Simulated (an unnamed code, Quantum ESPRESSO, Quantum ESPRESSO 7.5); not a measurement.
# STM maps of honeycomb InSb, 1 layer

Aim: filled- and empty-state images of honeycomb InSb, 1 layer in the Tersoff-Hamann picture.

Method: plane-wave DFT, PBE, GBRV ultrasoft pseudopotentials (geometry and cross-check by the unnamed code with PAW datasets; geometry under PBE), in Quantum ESPRESSO 7.5.

### Step 1. The structure

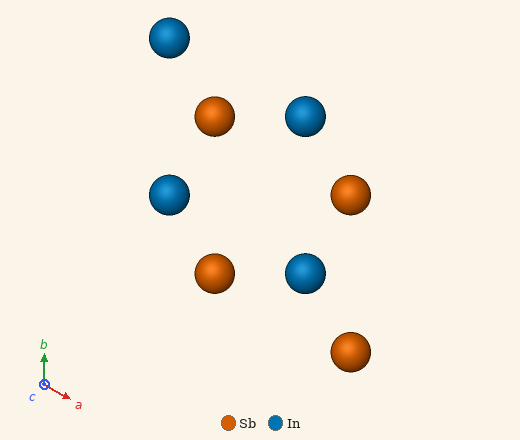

The cell as given, from above (antimony orange, indium blue). 2×2×1 cells are drawn.

The cell holds 2 atoms: 1 Sb and 1 In. Cell: a = 4.650 Å, b = 4.650 Å, c = 16.750 Å, α = 90.0°, β = 90.0°, γ = 120.0°. It derives from InSb. Vacuum lies along c.

This sheet is a model structure: its symmetry is held, and its stability is not tested here.

### Step 2. Relaxation with the unnamed code

A relaxation in the unnamed code fixes the structure of this slab for the runs on it.

Contents of input.yaml:

```yaml
crystal:
  lattice:
    - [4.65, 0.0, 0.0]
    - [-2.325, 4.0270181276, 0.0]
    - [0.0, 0.0, 16.75]
  atoms:
    - { symbol: Sb, position: [0.6666666667, 0.3333333333, 0.4776119403] }
    - { symbol: In, position: [0.3333333333, 0.6666666667, 0.5223880597] }
kpoints:
  mp_grid: { grid: [6, 6, 1] }
hamiltonian:
  xc: pbe
scf:
  occupations: { method: fermi_dirac, width: 0.05 }
  convergence: { dr2_threshold: 1.0e-08 }
relax:
  f_tol: 0.02
output:
  write_potential: true
  write_density: true
  volumetric_format: npy
```

Launch:

```sh
dft run input.yaml --threads 2 --pin off --max-ram 4096MiB --backend cpu --events-out ev --progress --plain --runs-dir out
```

Numbers of over 12 decimals in the logs are rounded to 6 here.

The log of the run:

```text
Engine: dft, x86_64-unknown-linux-gnu
Pseudopotentials: kind: paw
Pseudopotential: Sb, paw, valence charge 15, recommended cutoff 420 eV (normal), Sb.paw
Pseudopotential: In, paw, valence charge 13, recommended cutoff 420 eV (normal), In.paw
Functional definition: PBE
  parameter kappa = 0.804
  parameter beta = 0.066725
  exchange = pbe_x(kappa = kappa, mu = beta*pi^2/3)
  correlation = pbe_c(beta = beta)
Crystal: 2 atoms, lattice volume = 313.654 Å³
Basis set: ecut = 420 eV, 6133 PW (Γ), exchange–correlation on 64×64×240 points (8 copies of the dense FFT grid, shifted against one another)
Bands: 18, of which v1, the nominal top of the filled ones, is band 14 counted from 1 (13 counted from 0)
Symmetry: 6 space group operations
Space group: P3m1 (ITA 156), of the structure as read, at distance tolerance 6.8e-5 Å
k-points: 7 of 36 (time reversal used)
Non-local potential: Sb, projectors of the file, l = 0: 2, l = 1: 2, l = 2: 2, l = 3: 2
Non-local potential: In, projectors of the file, l = 0: 2, l = 1: 2, l = 2: 2, l = 3: 2
PAW form: soft (Blöchl's): semilocal exchange-correlation on the pseudo side does not see the compensation charge
PAW one-centre angular grid: Sb, 590 points (default); XC on 64 Gauss nodes
PAW one-centre angular grid: In, 590 points (default); XC on 64 Gauss nodes
Initial density: superposition of atomic densities (neutral atoms: chi_scale 0, normalization atom), corrected by the library's trained network
Initial wavefunctions: pseudopotential atomic-orbital guess
Functional: x = pbe(κ = 0.804, μ = 0.219515), c = pbe(β = 0.066725)
SCF iter   1: F=—  HF=-12081.820136 eV  |F-HF|=—  |Δ(HF+E_count)|=         —  Δρ=1.27e-3  dr2=1.78e-2  ethr=1.77e-3  ⟨swp⟩=7.3  Hψ=729  notcnv=0
preconditioner: auto → Resta (q_TF=auto, 1.824 Å⁻¹)  ε∞=1.5  [insulator: Δε(μ)=0.716 eV  Ē_g=13.169 eV  σ=0.050 eV  W_gap=1.00  n_scr=38 (ndim 8)  ℏωp=8.9 eV  f_vac=0.709  D(μ)=0.00/eV (n_scr^D=0)  ε∞_Penn≈1.5  vacuum switching on, ρ_ref=1.3e-2 e/Å³]
SCF iter   2: F=—  HF=-12081.819583 eV  |F-HF|=—  |Δ(HF+E_count)|=   5.52e-4  Δρ=8.40e-4  dr2=6.67e-3  ethr=6.36e-5  ⟨swp⟩=2.7  Hψ=281  notcnv=0
SCF iter   3: F=—  HF=-12081.819283 eV  |F-HF|=—  |Δ(HF+E_count)|=   3.00e-4  Δρ=4.00e-4  dr2=1.03e-3  ethr=2.38e-5  ⟨swp⟩=3.3  Hψ=228  notcnv=0
SCF iter   4: F=—  HF=-12081.820168 eV  |F-HF|=—  |Δ(HF+E_count)|=   8.85e-4  Δρ=1.69e-4  dr2=1.04e-4  ethr=3.68e-6  ⟨swp⟩=2.9  Hψ=217  notcnv=0
SCF iter   5: F=—  HF=-12081.820256 eV  |F-HF|=—  |Δ(HF+E_count)|=   8.81e-5  Δρ=6.84e-5  dr2=1.42e-5  ethr=3.72e-7  ⟨swp⟩=2.4  Hψ=219  notcnv=0
SCF iter   6: F=—  HF=-12081.820269 eV  |F-HF|=—  |Δ(HF+E_count)|=   1.27e-5  Δρ=3.12e-5  dr2=2.65e-6  ethr=5.06e-8  ⟨swp⟩=2.0  Hψ=233  notcnv=0
SCF iter   7: F=—  HF=-12081.820303 eV  |F-HF|=—  |Δ(HF+E_count)|=   3.42e-5  Δρ=1.00e-5  dr2=2.49e-7  ethr=9.45e-9  ⟨swp⟩=2.0  Hψ=224  notcnv=0
SCF iter   8: F=—  HF=-12081.820303 eV  |F-HF|=—  |Δ(HF+E_count)|=   1.73e-7  Δρ=1.63e-6  dr2=1.13e-8  ethr=8.88e-10  ⟨swp⟩=2.0  Hψ=225  notcnv=0
SCF iter   9: F=-12081.820303 eV  HF=-12081.820303 eV  |F-HF|=6.42e-10  |Δ(HF+E_count)|=   4.50e-9  Δρ=2.50e-7  dr2=1.92e-10  ethr=3.57e-11  ⟨swp⟩=8.7  Hψ=741  notcnv=0
SCF 1 converged in 9 iterations: F = -12081.820303 eV  dr2 = 1.92e-10
  greatest PAW one-centre occupation: 0.995 electrons in one spin orbital (limit 2), on the Sb atom at site 0 (counted from 0), in its partial waves of l = 2
relax step   1: F+E_penalty+E_count = -12081.82030323 eV  Δ(F+E_penalty+E_count) = +0.000e0 eV  max|allowed force component| = 7.346e-2 eV/Å  Δτ_max = 0.0000 Å  (9 SCF iters, accepted)
Initial density: handed on by an earlier stage of this run
Initial wavefunctions: those handed on with the density
iter 1 solved again at ethr=4.30e-6 eV; its pass at ethr=3.10e-3 eV (dr2=1.20e-3 eV) is discarded
SCF iter   1: F=—  HF=-12081.820900 eV  |F-HF|=—  |Δ(HF+E_count)|=         —  Δρ=5.94e-4  dr2=1.16e-3  ethr=4.30e-6  ⟨swp⟩=2.7  Hψ=494  notcnv=0
preconditioner: auto → Resta (q_TF=auto, 1.824 Å⁻¹)  ε∞=1.5  [insulator: Δε(μ)=0.772 eV  Ē_g=13.156 eV  σ=0.050 eV  W_gap=1.00  n_scr=38 (ndim 8)  ℏωp=8.9 eV  f_vac=0.706  D(μ)=0.00/eV (n_scr^D=0)  ε∞_Penn≈1.5  vacuum switching on, ρ_ref=1.3e-2 e/Å³]
SCF iter   2: F=—  HF=-12081.820546 eV  |F-HF|=—  |Δ(HF+E_count)|=   3.54e-4  Δρ=2.71e-4  dr2=2.18e-4  ethr=4.13e-6  ⟨swp⟩=2.1  Hψ=154  notcnv=0
SCF iter   3: F=—  HF=-12081.820520 eV  |F-HF|=—  |Δ(HF+E_count)|=   2.67e-5  Δρ=9.75e-5  dr2=1.44e-4  ethr=7.78e-7  ⟨swp⟩=3.0  Hψ=197  notcnv=0
SCF iter   4: F=—  HF=-12081.820493 eV  |F-HF|=—  |Δ(HF+E_count)|=   2.66e-5  Δρ=3.30e-5  dr2=7.27e-6  ethr=5.14e-7  ⟨swp⟩=2.9  Hψ=187  notcnv=0
SCF iter   5: F=—  HF=-12081.820515 eV  |F-HF|=—  |Δ(HF+E_count)|=   2.20e-5  Δρ=1.07e-5  dr2=3.49e-7  ethr=2.60e-8  ⟨swp⟩=2.0  Hψ=140  notcnv=0
SCF iter   6: F=-12081.820515 eV  HF=-12081.820515 eV  |F-HF|=1.14e-8  |Δ(HF+E_count)|=   2.10e-7  Δρ=1.93e-6  dr2=9.03e-9  ethr=3.57e-11  ⟨swp⟩=7.9  Hψ=901  notcnv=0
SCF 2 converged in 6 iterations: F = -12081.820515 eV  dr2 = 9.03e-9
relax step   2: F+E_penalty+E_count = -12081.82051530 eV  Δ(F+E_penalty+E_count) = -2.121e-4 eV  max|allowed force component| = 6.891e-2 eV/Å  Δτ_max = 0.0297 Å  (6 SCF iters, accepted)
SCF iter   1: F=—  HF=-12081.821530 eV  |F-HF|=—  |Δ(HF+E_count)|=         —  Δρ=2.82e-4  dr2=2.58e-4  ethr=9.18e-6  ⟨swp⟩=3.6  Hψ=399  notcnv=0
preconditioner: auto → Resta (q_TF=auto, 1.824 Å⁻¹)  ε∞=1.5  [insulator: Δε(μ)=0.747 eV  Ē_g=13.159 eV  σ=0.050 eV  W_gap=1.00  n_scr=38 (ndim 8)  ℏωp=8.9 eV  f_vac=0.708  D(μ)=0.00/eV (n_scr^D=0)  ε∞_Penn≈1.5  vacuum switching on, ρ_ref=1.3e-2 e/Å³]
SCF iter   2: F=—  HF=-12081.821452 eV  |F-HF|=—  |Δ(HF+E_count)|=   7.76e-5  Δρ=1.29e-4  dr2=4.95e-5  ethr=9.20e-7  ⟨swp⟩=2.3  Hψ=214  notcnv=0
SCF iter   3: F=—  HF=-12081.821446 eV  |F-HF|=—  |Δ(HF+E_count)|=   6.15e-6  Δρ=4.66e-5  dr2=3.44e-5  ethr=1.77e-7  ⟨swp⟩=3.0  Hψ=200  notcnv=0
SCF iter   4: F=—  HF=-12081.821439 eV  |F-HF|=—  |Δ(HF+E_count)|=   6.99e-6  Δρ=1.52e-5  dr2=1.38e-6  ethr=1.23e-7  ⟨swp⟩=2.9  Hψ=187  notcnv=0
SCF iter   5: F=—  HF=-12081.821470 eV  |F-HF|=—  |Δ(HF+E_count)|=   3.13e-5  Δρ=4.72e-6  dr2=6.70e-8  ethr=4.94e-9  ⟨swp⟩=2.3  Hψ=158  notcnv=0
SCF iter   6: F=-12081.821470 eV  HF=-12081.821470 eV  |F-HF|=2.28e-9  |Δ(HF+E_count)|=   4.10e-8  Δρ=8.79e-7  dr2=1.89e-9  ethr=3.57e-11  ⟨swp⟩=9.0  Hψ=810  notcnv=0
SCF 3 converged in 6 iterations: F = -12081.821470 eV  dr2 = 1.89e-9
relax step   3: F+E_penalty+E_count = -12081.82147044 eV  Δ(F+E_penalty+E_count) = -9.551e-4 eV  max|allowed force component| = 1.852e-4 eV/Å  Δτ_max = 0.0140 Å  (6 SCF iters, accepted)
NSCF: frozen V_eff on 7 k-points
the band table was solved once a step of the walk had ended and its energy, with any forces and stress, was formed, with the checks that follow a solve (811 applications of the Hamiltonian). They found nothing against the state; the energy, forces and stress were not computed again (output.eigenvalues in the input reference)
SCF converged after 6 iterations
Free energy (F): -12081.821470 eV
Harris-Foulkes:  -12081.821470 eV  (|F-HF|=2.28e-9)
Internal energy: -12081.821430 eV  (E = F + TS)
E sigma→0 (E₀):  -12081.821450 eV
Entropy (-TS):   -0.000041 eV (-0.020 meV/atom)
Fermi energy:    -1.826953 eV
--- Per-component energies (eV) ---
  E_band       = -512.424786
  E_kinetic    = 448.009696
  E_local      = -10916.841896  (includes V_loc(G=0)·N_el)
  E_nonlocal   = 729.052942
  E_hartree    = 5109.057888
  E_xc         = -352.551730
  E_vxc        = -193.733216  (∫ρ·V_xc dr)
  E_paw        = -8729.619054  (= ΣΔE_a)
  E_vpaw       = -797.028333  (= ΣTr[D̂ρ^β])
  E_aug_tail   = 0.000024  (compensation charges beyond the density's cutoff)
  E_ewald      = 1631.070700
  E_smearing   = -0.000041  (= −TS)
  E_closure    = -0.000000  (closes the sum)
  Σ components = -12081.821470   (vs F -12081.821470, Δ=0.00e0)
--- Forces (eV/Å), atoms counted from 1 ---
  atom   1  Sb     0.00000000     0.00000000    -0.00017890
  atom   2  In     0.00000000    -0.00000000     0.00019152
  max |Σ_I F_I| component: 1.26e-5 eV/Å
--- Band table (eV; the first three rows and the last of 7) ---
  k-point 0: bands = [... 10 lower, -11.5175, -4.5539, -2.2223, -2.2223, -1.4732, 0.6078, 1.8964, 1.8964]
  k-point 1: bands = [... 10 lower, -11.3165, -4.9939, -3.3034, -2.5935, -0.3174, 0.7057, 1.8336, 2.6289]
  k-point 2: bands = [... 10 lower, -10.7991, -6.4159, -3.1482, -3.1321, -0.5387, 0.3983, 2.4658, 3.4007]
  k-point 6: bands = [... 10 lower, -10.2263, -7.2805, -4.5843, -2.3183, -0.9364, 2.2628, 2.9839, 3.4706]
--- Relaxed structure (3 steps of the walk, 3 accepted, 0 SCFs on fresh bases) ---
  F+E_penalty+E_count = -12081.82147044 eV   max|allowed force component| = 1.852e-4 eV/Å
  atoms:
    - { symbol: Sb, position: [0.666667, 0.333333, 0.476675] }
    - { symbol: In, position: [0.333333, 0.666667, 0.523325] }
```

It took 4.9 s on 2 threads of Intel Xeon Platinum 8488C (Sapphire Rapids), shared host; peak memory 0.53 GiB.

Step by step:

```
step  energy less that of the first step (eV)  largest force component (eV/Å)
   1                                   0.0000                          0.0735
   2                                  -0.0002                          0.0689
   3                                  -0.0012                          0.0002
```

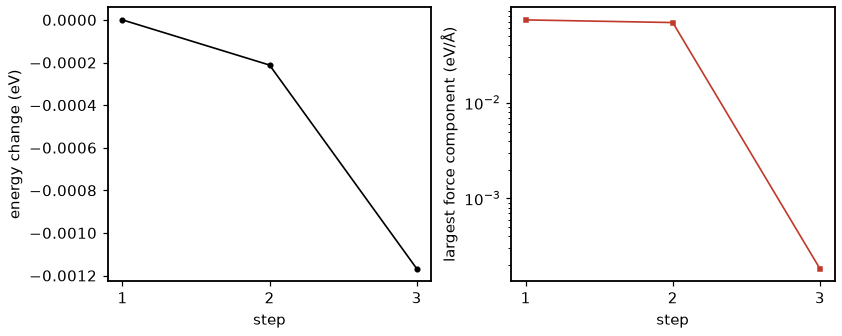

Energy and largest force along the relaxation.

The atoms that moved most (Å):

```
atom     dx     dy      dz  length
 Sb1  0.000  0.000  -0.016   0.016
 In2  0.000  0.000   0.016   0.016
```

The relaxed structure:

```cif
data_structure
_symmetry_space_group_name_H-M 'P 1'
_symmetry_Int_Tables_number 1
_cell_length_a 4.6500
_cell_length_b 4.6500
_cell_length_c 16.7500
_cell_angle_alpha 90.000
_cell_angle_beta 90.000
_cell_angle_gamma 120.000
_cell_volume 313.65
loop_
_atom_site_label
_atom_site_type_symbol
_atom_site_fract_x
_atom_site_fract_y
_atom_site_fract_z
_atom_site_occupancy
Sb1 Sb 0.66667 0.33333 0.47668 1
In2 In 0.33333 0.66667 0.52332 1
```

This step gave:

| Property | Result |
| --- | --- |
| free energy | -12081.8215 eV |
| Fermi energy | -1.827 eV |
| gap by band count | 0.7491 eV |
| symmetry operations | 6 |

(Part 1 of 4 ends here.)

[Logs are printed without paths, hosts, clocks, repeated set-up lines and the standing remarks that a program may print on its own settings, such as how far it seeks lower states.]

[Hosts, paths, dates, database ids (printed as entryN), source tags and the programs' standing remarks are cut or masked in the printed files.]

[Maps of the electrostatic potential energy from the unnamed code leave out the sawtooth potential of an applied field or a dipole correction, so their vacuum need not be flat; planar profiles and work functions include it.]
